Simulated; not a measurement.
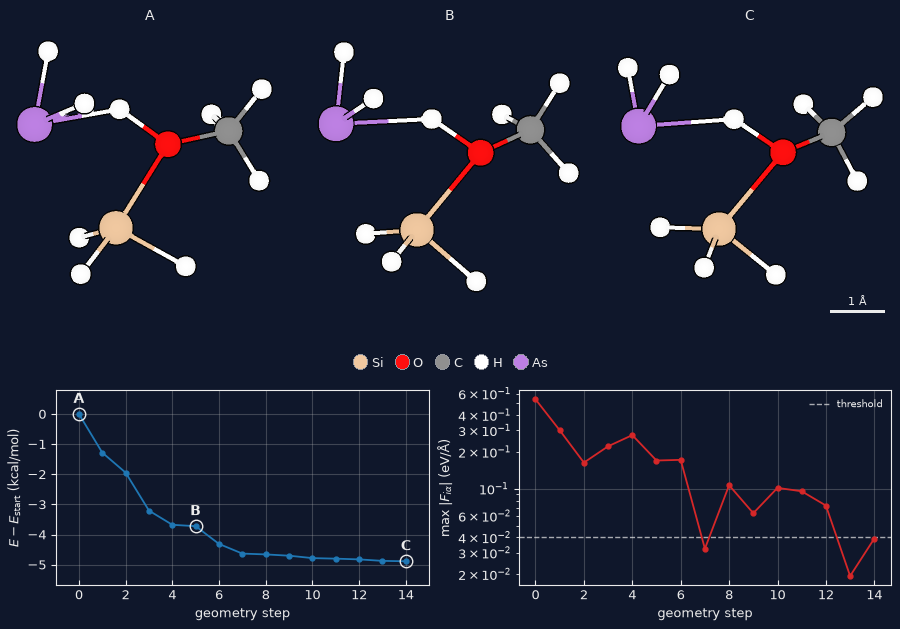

Frames of a constrained relaxation of CH9AsOSi, marked on the history of the run. The picture is a ball-and-stick view, seen at a tilt.

The reaction that was planned forms Si1–As8, O2–H7 and breaks Si1–O2, H7–As8 (atoms numbered from 1 in input order).

Method: RKS PBE0-D4/def2-SVP. Set-up: held fixed: the distance between atoms 1 (Si) and 8 (As), the distance between atoms 2 (O) and 7 (H), the distance between atoms 1 (Si) and 2 (O), the distance between atoms 7 (H) and 8 (As), counting from 1; force threshold 0.04 eV/Å; at most 150 steps.

> What happens along the run?

Over 14 geometry steps the energy falls by 4.89 kcal/mol. Largest force component left free by the constraints: 0.54 eV/Å at the start, 0.039 eV/Å at the end. The forces were under the threshold at step 7 (counted from 0), but the run went on from there. The atom that moves furthest after the best rigid fit is an H atom (0.72 Å). Largest moves by element: H 0.72 Å, O 0.45 Å, C 0.13 Å, Si 0.10 Å, As 0.09 Å. Some distances before and after: H–Si 1.485 → 1.515 Å, H–Si 1.465 → 1.494 Å, As–H 1.508 → 1.528 Å, C–H 1.090 → 1.098 Å. Bond angles that change, for instance: O–Si–H 146.8° → 117.7°, H–As–H 60.5° → 82.0°, O–Si–H 101.1° → 118.3°. From step 0 to 5: an H atom moves most (0.50 Å), energy −3.72 kcal/mol. From step 5 to 14: H atoms move most (0.48 Å), energy −1.16 kcal/mol.

| step | E − E(0), kcal/mol | largest force component, eV/Å |
| --- | --- | --- |
| 0 | 0.00 | 0.5404 |
| 1 | -1.28 | 0.3014 |
| 2 | -1.95 | 0.1638 |
| 3 | -3.21 | 0.2227 |
| 4 | -3.68 | 0.2750 |
| 5 | -3.72 | 0.1704 |
| 6 | -4.31 | 0.1725 |
| 7 | -4.63 | 0.0324 |
| 8 | -4.66 | 0.1070 |
| 9 | -4.70 | 0.0631 |
| 10 | -4.78 | 0.1018 |
| 11 | -4.80 | 0.0954 |
| 12 | -4.83 | 0.0729 |
| 13 | -4.87 | 0.0193 |
| 14 | -4.89 | 0.0392 |

Timing: the PBE0-D4/def2-SVP run behind this (13 atoms in its input) took 19 s (wall time) on 8 threads of Arm Neoverse V2. Command: `dft run in.yaml --threads 8 --pin off --events-out ev --progress --plain --max-ram 19148MiB`. The host was shared, and the program was a development build.
